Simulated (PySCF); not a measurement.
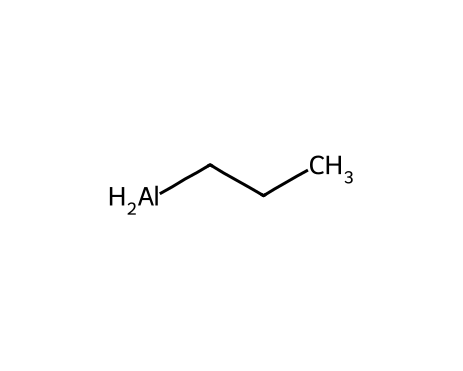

Figure made from data computed with PySCF.

Skeletal drawing of a molecule.

> Write the SMILES.

CC[CH2][AlH2]

> What is the molecular formula?

C3H9Al.

> An optimisation with PBE0-D3(BJ)/def2-SVP gave a structure of which point group?

C1. Other conformers may differ.

Cost: the PBE0-D3(BJ)/def2-SVP geometry optimisation behind this (13 atoms in its input) took 69 s on one thread (processor not recorded).
